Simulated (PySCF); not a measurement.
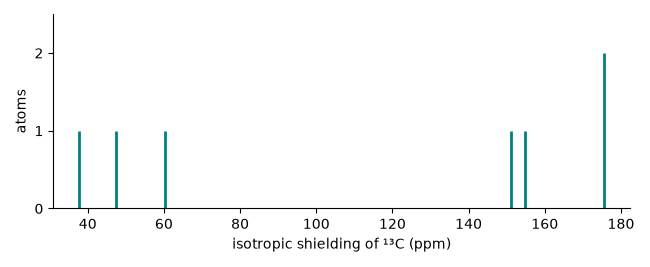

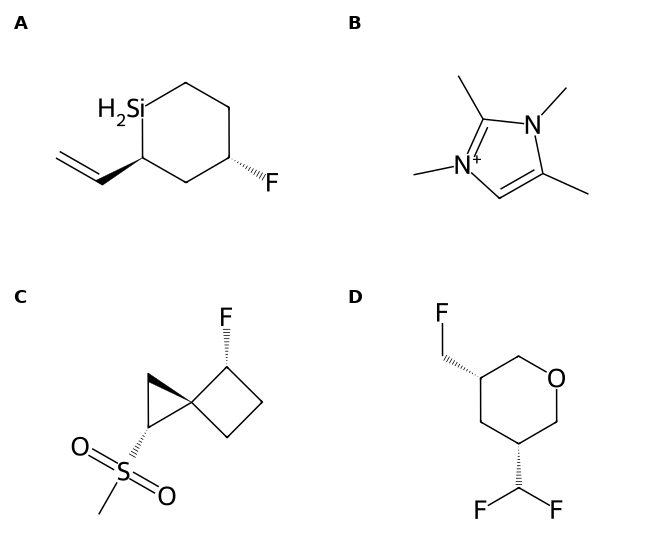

The sticks are computed shieldings of one of the molecules, for one fixed geometry (GFN2-xTB) with near-equal lines merged to their mean. Low shielding means a high chemical shift. Method: GIAO PBE0/pcSseg-1 NMR shielding, non-relativistic, gas phase (PySCF 2.14.0).

### Match the spectrum to a structure.

B, `Cc1c[n+](C)c(C)n1C`. Its 7 C atoms give lines at 37.8, 47.3, 60.3, 151.2, 154.7, 175.5 (2 atoms) ppm.

Run times: 4 timed runs behind this (PBE0/pcSseg-1 NMR shielding; inputs of 22 atoms) took 37 to 63 s of wall time each, on one thread (processor not recorded).
